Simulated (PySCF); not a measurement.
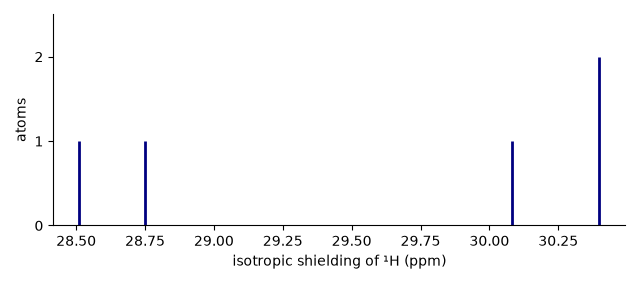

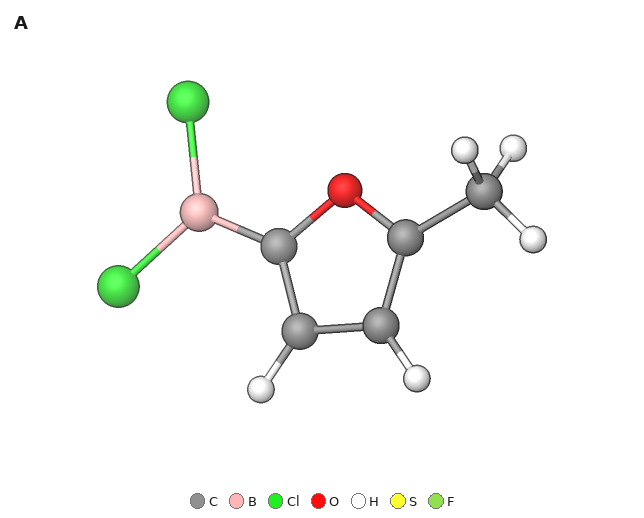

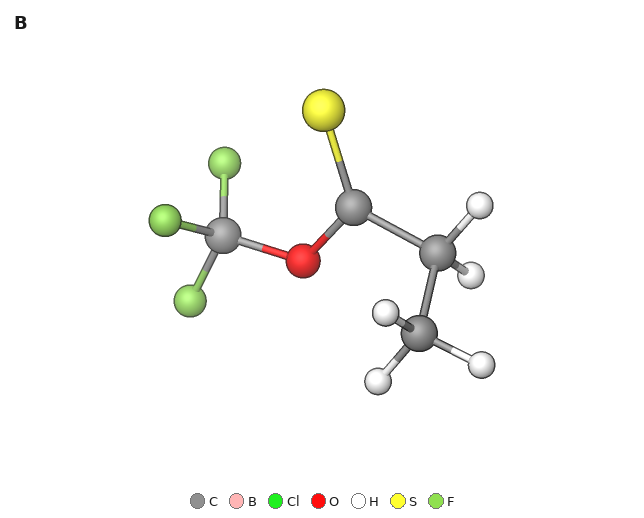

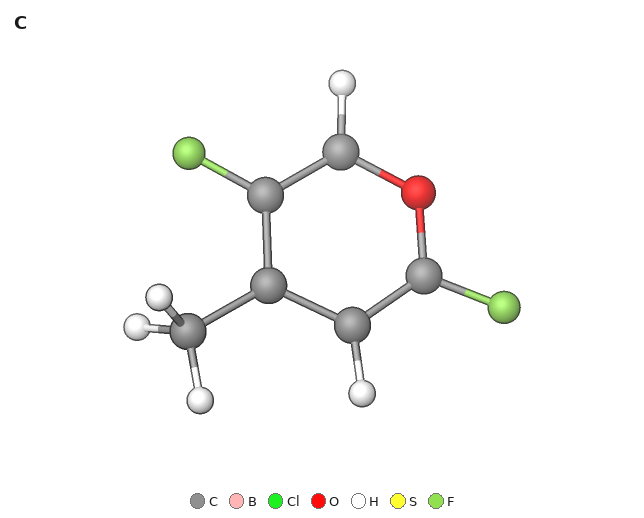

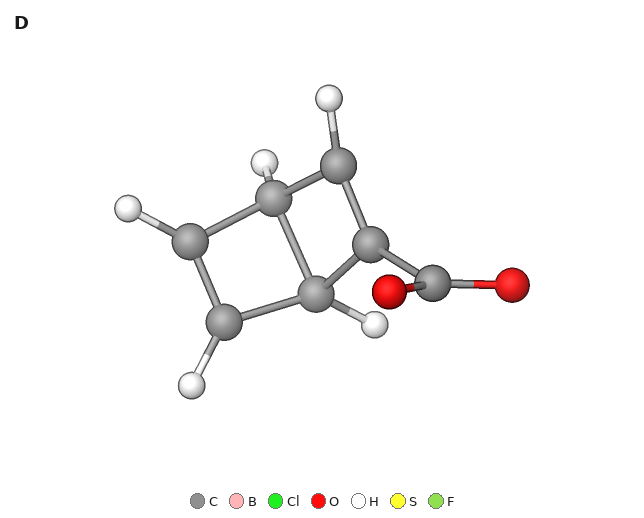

The sticks are computed shieldings of one of the molecules, for one fixed geometry (GFN2-xTB) with near-equal lines merged to their mean. Low shielding means a high chemical shift. Method: GIAO PBE0/pcSseg-1 NMR shielding, non-relativistic, gas phase (PySCF 2.14.0).

Match the spectrum to a structure.

B, `CCC(=S)OC(F)(F)F`. Its 5 H atoms give lines at 28.51, 28.75, 30.08, 30.40 (2 atoms) ppm.

The geometry is semi-empirical. Around B such bond lengths and angles can be off by a tenth of an ångström or more and by several degrees, and values that hang on the shape move with them.

Run times: 4 timed runs behind this (PBE0/pcSseg-1 NMR shielding; inputs of 14 atoms) needed 20 to 28 s of wall time each, on one thread of Arm Neoverse V1 or Arm Neoverse V2. The hosts were shared with other jobs.
